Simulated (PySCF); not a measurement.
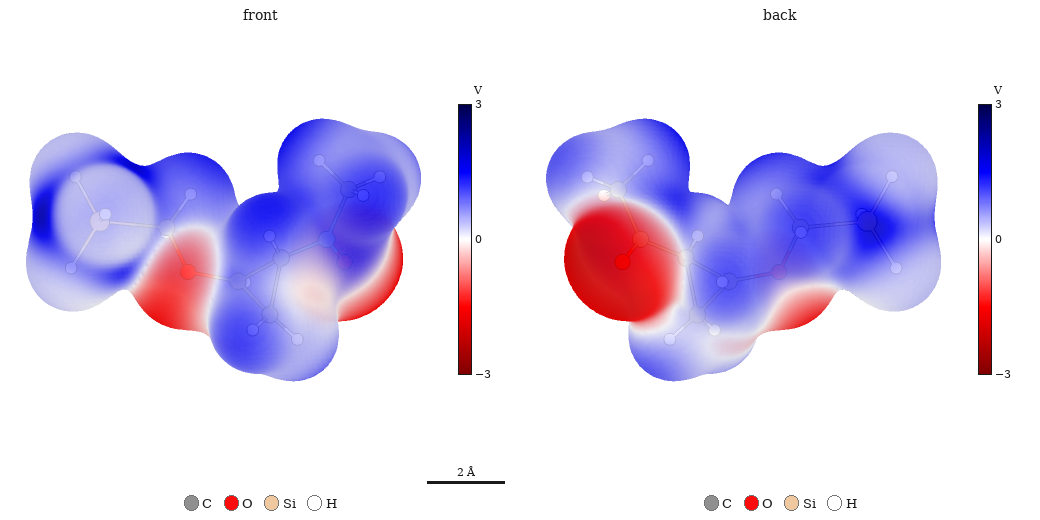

Figure 1: C6H12O2Si. The molecular electrostatic potential painted on the density surface at 0.004 e/bohr³, seen from the front and from behind; the colour scale runs from red (negative) to blue (positive).

Geometry: GFN2-xTB.

The calculation used PBE0/pcSseg-1, SCF density, gas phase, non-relativistic in PySCF.

```xyz
21

C    -2.9644    1.3140    0.0560
C    -2.2796    0.0414    0.4964
O    -2.6200   -0.5798    1.4782
C    -1.1456   -0.3756   -0.3515
C    -0.7796   -1.8459   -0.4182
C     0.0876   -0.9384    0.3628
O     1.3381   -0.6247   -0.1270
C     1.8952    0.5536    0.4389
Si    3.5489    0.8077   -0.4751
H    -3.4316    1.1524   -0.9137
H    -3.7234    1.5994    0.7790
H    -2.2353    2.1147   -0.0486
H    -0.9563    0.2160   -1.2372
H    -1.4127   -2.5265    0.1299
H    -0.4040   -2.2142   -1.3592
H     0.0182   -0.9708    1.4495
H     1.2090    1.3995    0.3014
H     2.0233    0.4208    1.5213
H     3.2525    0.9977   -1.8943
H     4.3817   -0.3733   -0.2694
H     4.1888    2.0034    0.0803
```

Question: Describe the electrostatic potential map.

Answer: The most negative region (about −2.0 V) lies over O3, the most positive (about +1.8 V) over Si9. O3 is a likely acceptor of a hydrogen bond.

Question: What dipole moment does the calculation give?

Answer: Its dipole moment is 2.50 D.

Cost: the PBE0/pcSseg-1 NMR shielding run behind this (21 atoms in its input) took 67 s on one thread of Arm Neoverse V1, with a peak memory of 0.98 GiB. The host was shared with other jobs.
